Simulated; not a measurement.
H₇NP₂Si

The calculation's input:

```
basis:
  gaussian: {orbitals: def2-TZVPD}
crystal:
  periodic: [false, false, false]
  atoms:
    - {symbol: N, position_ang: [-1.260043, -1.753113, 1.692096]}
    - {symbol: P, position_ang: [0.731267, 0.640781, 0.340727]}
    - {symbol: P, position_ang: [2.350844, -0.075928, 1.745943]}
    - {symbol: Si, position_ang: [-1.000833, -0.028935, 1.691519]}
    - {symbol: H, position_ang: [-1.400954, -2.244918, 0.805852]}
    - {symbol: H, position_ang: [-0.705124, -2.324910, 2.333152]}
    - {symbol: H, position_ang: [-2.221073, 0.670295, 1.155807]}
    - {symbol: H, position_ang: [-0.760641, 0.351743, 3.127892]}
    - {symbol: H, position_ang: [0.693734, 1.987336, 0.860428]}
    - {symbol: H, position_ang: [3.177538, -0.643080, 0.708008]}
    - {symbol: H, position_ang: [1.707746, -1.351080, 1.972977]}
hamiltonian: {xc: pbe0}
output: {forces: true, orbitals: {seedname: orbitals}}
```

Command:

```sh
dft run input.yaml --threads 2 --pin off --max-ram 4350MiB --events-out events.jsonl --progress --plain --runs-dir runs
```

Geometry: PBE-D3(BJ)/def2-SVP.

Method: isolated molecule in a Gaussian basis; Kohn-Sham density functional theory, functional PBE0.

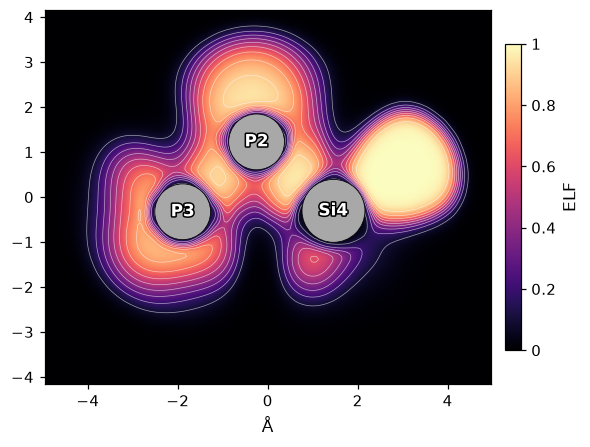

Figure 1. Electron localisation function on the plane of atoms P3, P2 and Si4. Grey discs cover the atomic cores.

### What do the fields say about this system?

- The section cuts through P and Si sites.
- P–P (2.26 Å): the ELF peaks at about 0.90 between the atoms; localised, covalent bonding.
- Si–P (2.30 Å): the ELF peaks at about 0.95 between the atoms; a shared electron pair.
- The ELF also peaks beside P3 and P2, away from the bonds: lone-pair regions.

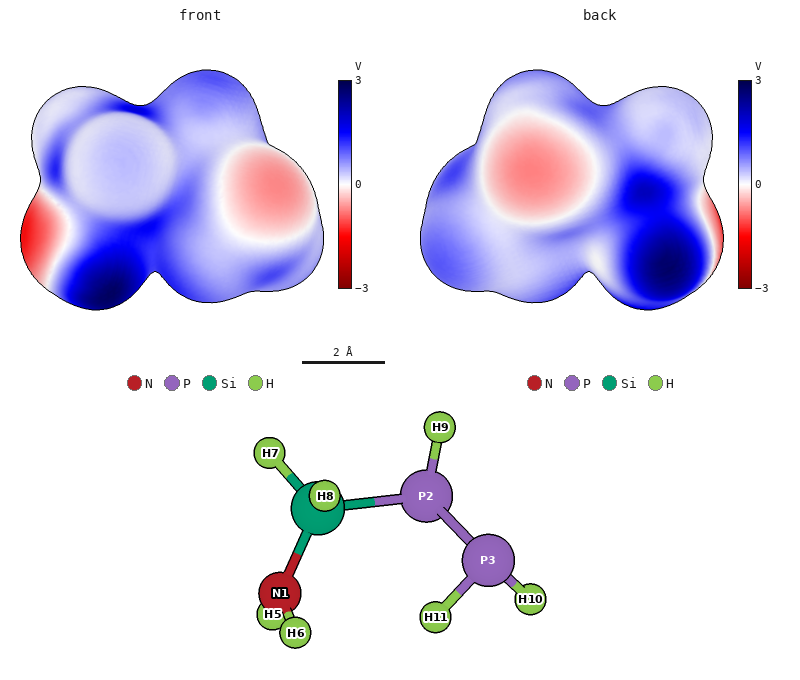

Figure 2. The electrostatic potential painted on the density surface at 0.004 e/bohr³, seen from the front and from behind; red is negative and blue positive. The bare structure is drawn below in the same view.

### Which sites attract a positive test charge, and which a negative one?

A positive charge is drawn to the negative regions and a negative charge to the positive ones. The most negative region (about −1.3 V) lies over N1, the most positive (about +2.7 V) over H5 and H6. N1 is a likely acceptor of a hydrogen bond.

### How polar is the molecule by this calculation?

Its dipole moment is 1.27 D.

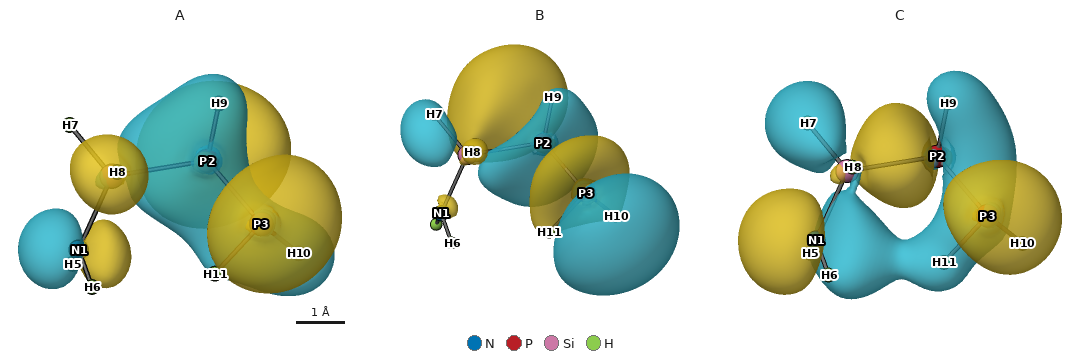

Figure 3. Three frontier orbitals at ±0.06 Å⁻³ᐟ² (yellow and cyan are the two phases), in no order.

### Which picture is the HOMO−1, the HOMO and the LUMO?

C is the HOMO−1 (−7.44 eV). By Hirshfeld shares it lies mainly on N1 (about 35 %), P2 (about 20 %), P3 (about 20 %) and Si4 (about 10 %). A is the HOMO (−6.88 eV). Its weight (Hirshfeld) is mainly on P2 (about 50 %), P3 (about 30 %) and Si4 (about 5 %). B is the LUMO (−0.51 eV). Its weight (Hirshfeld) is mainly on P3 (about 40 %), P2 (about 35 %) and Si4 (about 10 %).

### What is the HOMO–LUMO gap?

6.37 eV between the orbital energies.

Timing: the run behind this (11 atoms in its input) needed 11 s of wall time on 2 threads of Arm Neoverse V1. The host was shared, and the program was a development build.
